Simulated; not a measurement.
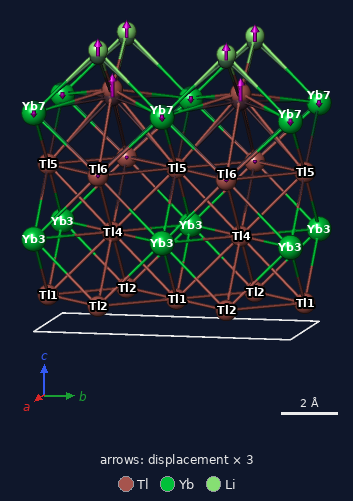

This is a constrained relaxation of a slab of composition LiYb$_{2}$Tl$_{6}$ (cut from the Pm-3m phase). The starting structure is drawn faded, the final one solid; purple arrows show the displacements, 3 times their true length.

The picture is a ball-and-stick view of the 1 × 2 repeat of the cell, outlined in the plane, without the vacuum, seen slightly off an axis.

The slab is the (1 0 0) face of YbTl3 with Li on it. 4 atoms are held fixed.

Theory: DFT r2SCAN, scalar-relativistic, plane waves, PAW. Settings: plane-wave cutoff 500 eV; k-point mesh 6 × 6 × 1; occupations gaussian; smearing width 0.1 eV; no spin polarisation; dipole correction; atoms relaxed in a fixed cell; force threshold 0.03 eV/Å; at most 70 steps.

> What happened in the run?

Over 3 geometry steps the energy falls by 0.105 eV per cell of the calculation. The largest force component goes from 0.46 to 0.0026 eV/Å. The largest move is that of a Tl atom, 0.30 Å along the normal (+c). By element the largest moves are Tl 0.30 Å, Li 0.22 Å, Yb 0.09 Å. The cell doesn't change. Among the contacts that change: Tl–Tl 3.448 → 3.704 Å, Li–Yb 3.154 → 3.366 Å, Tl–Yb 3.375 → 3.423 Å, Li–Tl 3.009 → 2.963 Å. Among the angles between lasting bonds that change: Yb–Tl–Yb 172.2° → 159.3°, Yb–Li–Yb 98.0° → 90.0°, Yb–Tl–Li 126.8° → 131.8°. The run took 4.4 min on 4 threads of Arm Neoverse V2, with other jobs on the host, peak memory 2.8 GiB.

Limits of the set-up: the periodic images lie only 4.8 Å apart, so the values are limited by the cell's size; 4f states are treated without a Hubbard U.
